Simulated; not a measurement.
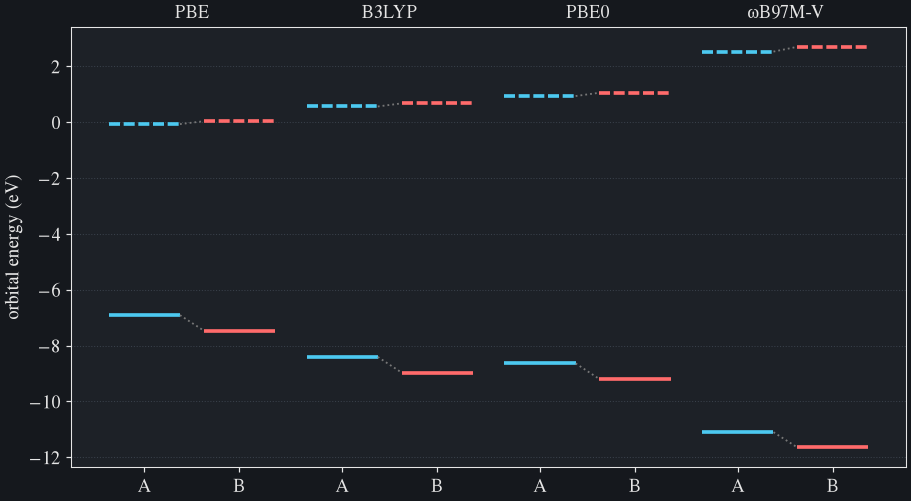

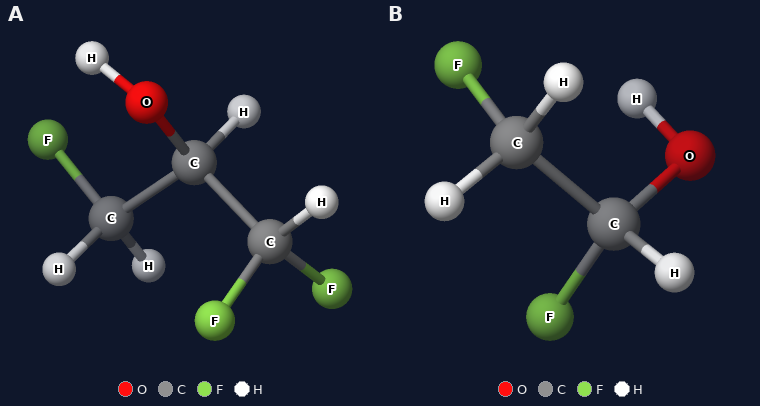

One change: A, C₃H₅F₃O (SMILES O[C@H](CF)C(F)F), becomes B, C₂H₄F₂O (SMILES O[C@H](F)CF). CHF₂ (bound through C) on C is replaced by F. HOMO (solid) and LUMO (dashed) computed in def2-TZVPP at PBE0-D4/def2-TZVP geometries, both minima by their frequencies, gas phase. Empty levels above zero depend strongly on the basis.

> What does the change do to HOMO and LUMO?

PBE: the HOMO falls by 0.55 eV, the LUMO rises by 0.10 eV, and the separation goes from 6.84 to 7.50 eV. B3LYP: the HOMO falls by 0.56 eV, the LUMO rises by 0.11 eV, and the separation goes from 8.97 to 9.64 eV. PBE0: the HOMO falls by 0.56 eV, the LUMO rises by 0.12 eV, and the separation goes from 9.58 to 10.25 eV. ωB97M-V: the HOMO falls by 0.54 eV, the LUMO rises by 0.17 eV, and the separation goes from 13.63 to 14.35 eV.

> Do the functionals agree on the effect?

They agree on the direction for both levels; the HOMO shift lies between −0.56 and −0.54 eV and the LUMO shift between 0.10 and 0.17 eV, while the separations themselves differ by up to 6.9 eV between functionals.

Known limits of this run: one conformer of each flexible molecule.
